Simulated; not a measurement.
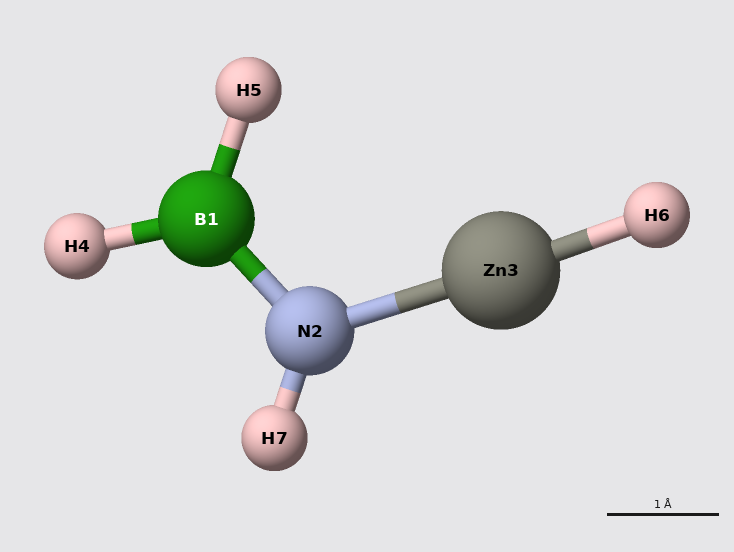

The view is orthographic, and the bar gives the scale. The geometry was computed by an optimisation with PBE-D4/def2-SVP. No frequency run is at hand to confirm it as a minimum.

Reconstruct the coordinates (Å) as seen: x to the right, y up, z towards the viewer, origin at the mean of the atomic positions.

```xyz
7
BH4NZn
B   -1.07   0.36  -0.24
N   -0.14  -0.66   0.00
Zn   1.60  -0.11   0.34
H   -2.25   0.11  -0.49
H   -0.69   1.53  -0.20
H    3.01   0.39   0.62
H   -0.46  -1.63  -0.03
```

Run time: the run behind this (7 atoms in its input) took 30 s (wall time) on 2 threads of Arm Neoverse V1. The host was shared, so the time is rough. The program was a development build.
